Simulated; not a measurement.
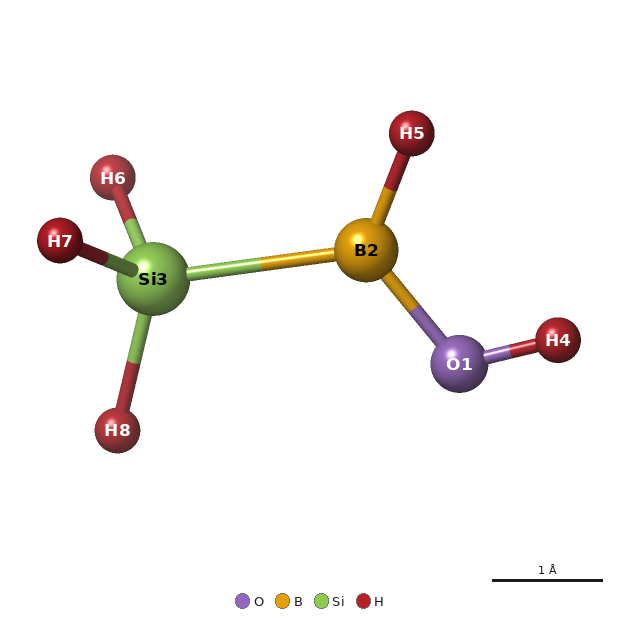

The atoms are numbered. The geometry was computed by an optimisation with PBE0-D4/def2-TZVP. No frequency run is at hand to confirm it as a minimum.

Which atoms are bonded, and how long are the bonds?

```json
{"bond": "O1–B2", "length (Å)": "1.350", "order": "single"}
{"bond": "O1–H4", "length (Å)": "0.962", "order": "single"}
{"bond": "B2–Si3", "length (Å)": "2.027", "order": "single"}
{"bond": "B2–H5", "length (Å)": "1.206", "order": "single"}
{"bond": "Si3–H6", "length (Å)": "1.492", "order": "single"}
{"bond": "Si3–H7", "length (Å)": "1.492", "order": "single"}
{"bond": "Si3–H8", "length (Å)": "1.488", "order": "single"}
```

Run time: the PBE0-D4/def2-TZVP relaxation behind this (8 atoms in its input) took 15 s of wall time on 2 threads of Arm Neoverse V2. The host was shared, and the program was a development build.
